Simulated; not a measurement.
**C₂H₅NOSi: density, localisation and related maps**

```csv
atom,x (Å),y (Å),z (Å)
O,-1.7779,1.2917,0.1796
C,-0.5779,0.9686,0.7829
N,-0.4541,-0.3580,1.4299
C,0.1264,-0.2000,0.3162
Si,1.1133,-1.1334,-0.9578
H,-2.3768,1.6388,0.8479
H,-0.0584,1.7999,1.2554
H,0.3453,-1.1211,-2.2251
H,1.3433,-2.5190,-0.4855
H,2.4000,-0.4186,-1.1408
```

Geometry: PBE0-D4/def2-TZVP.

These are results of RKS PBE0-D4/def2-TZVPP, not measurements.

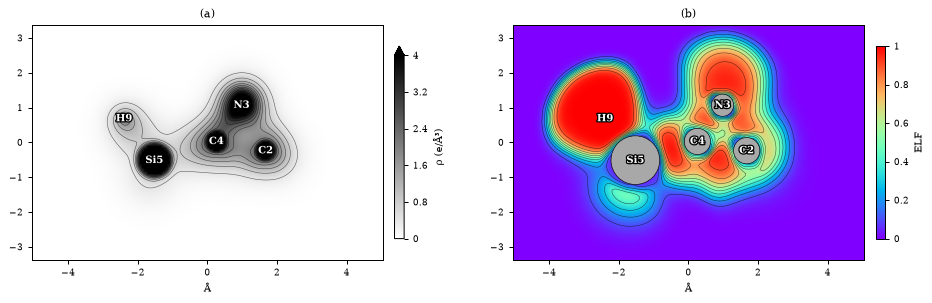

Figure 1. (a) electron density; (b) electron localisation function on the plane of atoms N3, C4 and Si5. Grey discs cover the atomic cores in the ELF map.

> What do the fields say about this system?

Atoms in the plane: C, N, Si and H. C–N (1.27 Å): ρ at the midpoint is about 2.9 e/Å³; the ELF peaks at about 0.85 between the atoms; a multiple bond. C–C (1.44 Å): ρ at the midpoint is about 1.8 e/Å³; the ELF peaks at about 0.80 between the atoms: a covalent bond. C–Si (1.86 Å): ρ at the midpoint is about 0.95 e/Å³; the ELF peaks at about 0.95 between the atoms; a shared electron pair. Si–H (1.48 Å): ρ at the midpoint is about 0.82 e/Å³; the ELF climbs to about 1 towards the hydrogen, as it does in any bond to H. The ELF also peaks beside N3, away from the bonds: lone-pair regions.

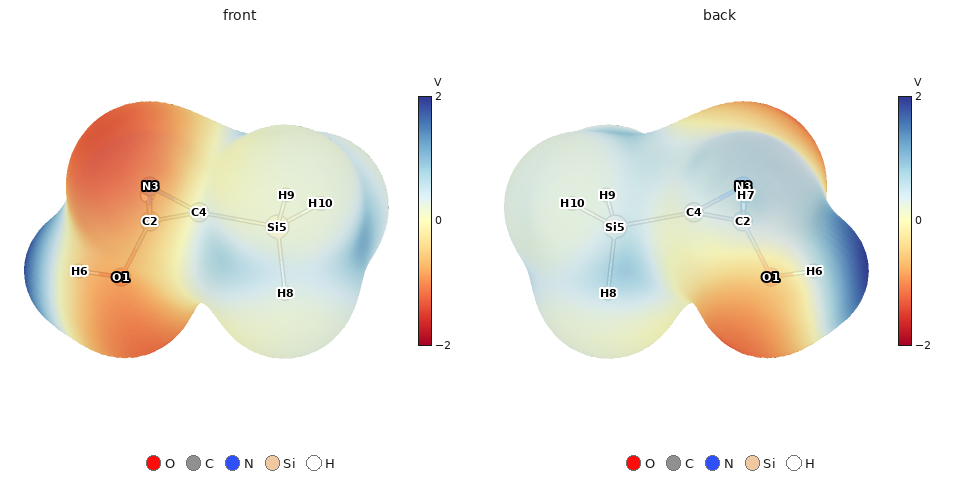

Figure 2. The electrostatic potential painted on the density surface at 0.001 e/bohr³, seen from the front and from behind; red is negative and blue positive.

> Describe the electrostatic potential map.

The most negative region (about −1.4 V, or −32 kcal/mol for a unit charge) lies over N3, the most positive (about +1.9 V, or +44 kcal/mol for a unit charge) over H6. N3 is a likely acceptor of a hydrogen bond.

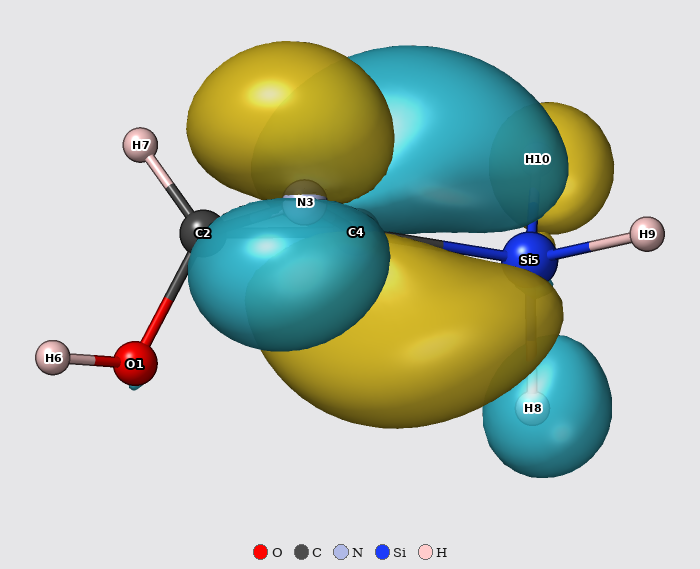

Figure 3. The LUMO at ±0.1 Å⁻³ᐟ² (yellow and cyan are the two phases), seen at a tilt.

> Where does this orbital lie, and at what energy?

It lies mainly on N3 (about 35 %), C4 (about 35 %) and Si5 (about 15 %); π-antibonding (π*) across N3–C4. Its energy is −1.19 eV.

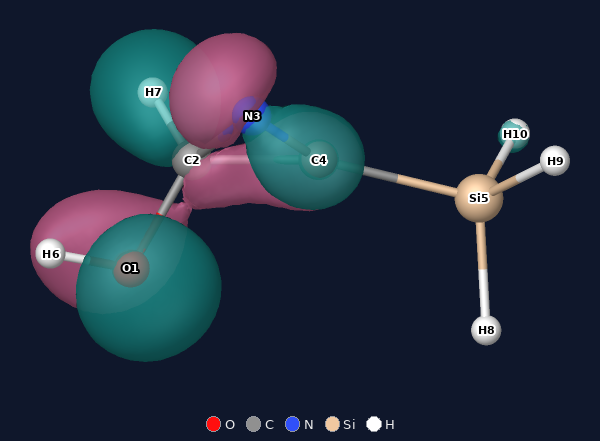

Figure 4. The HOMO−1 at ±0.15 Å⁻³ᐟ² (teal and pink are the two phases), seen across its widest extent.

> What is the character of this orbital?

By Hirshfeld shares it lies mainly on O1 (about 50 %), N3 (about 15 %), C2 (about 10 %), H7 (about 10 %) and C4 (about 10 %). Its energy is −8.77 eV.

Timing: the PBE0-D4/def2-TZVPP single point behind this (10 atoms in its input) took 3.9 s on 4 threads of Arm Neoverse N1. Launch command: `dft run in.yaml --threads 4 --pin off --events-out ev --progress --plain --max-ram 10444MiB`. The host was shared, and the program was a development build.
